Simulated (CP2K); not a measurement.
# Dimethyl sulfoxide monohydrate: bond lengths and angles

Dimethyl sulfoxide monohydrate (C₂H₈O₂S), its geometry optimised with PBE in CP2K. Hydrogen atoms carry no label.

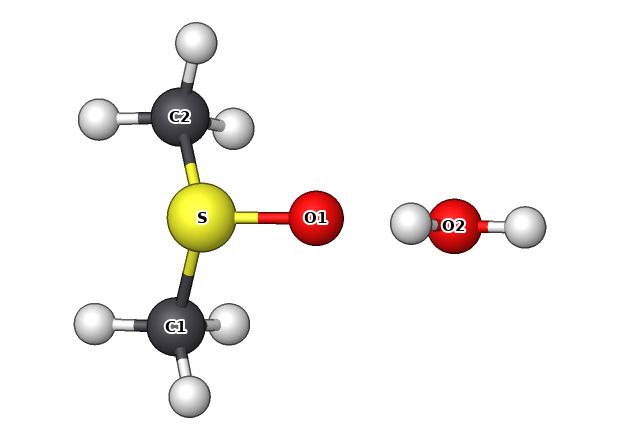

The atoms other than hydrogen don't lie in one plane. Among the bonds without hydrogen the shortest is an S–O bond with 1.508 Å, the longest a C–S bond with 1.817 Å.

| bond | length (Å) |
| --- | --- |
| C1–S | 1.817 |
| S–C2 | 1.816 |
| S–O1 | 1.508 |

```
  angle  degrees
C1–S–C2     96.7
C1–S–O1    106.8
C2–S–O1    106.6
```

Cost of the run (CP2K, relaxation, PBE, C2H8O2S, 13 atoms, basis TZV2P-MOLOPT): 2.5 min of wall time on 2 threads of Arm Neoverse V2, shared host.
